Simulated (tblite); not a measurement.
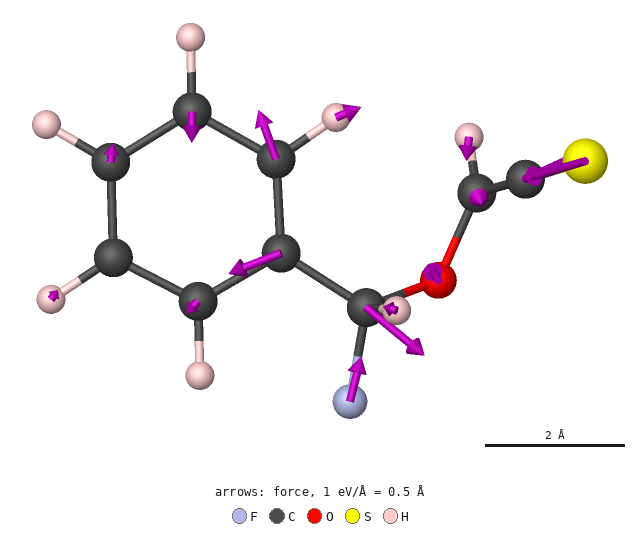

Starting geometry of C9H7FOS with the computed forces as purple arrows. A ball-and-stick model, seen face on.

Theory: tblite 0.8.0, GFN2-xTB geometry optimisation, gas phase. 

**Is this structure relaxed? If not, where do the atoms go?**

It isn't relaxed: the largest force vector, on the S atom, is 3.23 eV/Å. The final displacements have little in common with the starting forces (cosine between the two patterns 0.09). The atom that moves furthest after the best rigid fit is the S atom (1.96 Å). Largest moves by element: S 1.96 Å, H 1.64 Å, F 1.48 Å, C 1.31 Å, O 0.80 Å. Some distances before and after: C–S 1.632 → 1.560 Å, C–C 1.463 → 1.506 Å, C–C 1.363 → 1.388 Å, C–F 1.409 → 1.384 Å. Bond angles that change, for instance: O–C–H 122.2° → 111.2°, O–C–C 117.8° → 127.6°, O–C–C 117.0° → 108.5°. Among other motions, torsion angles change about C–O by about 110°, C–O by about 65°, C–C by about 45°. The energy falls by 72.2 kJ/mol in 141 geometry steps.
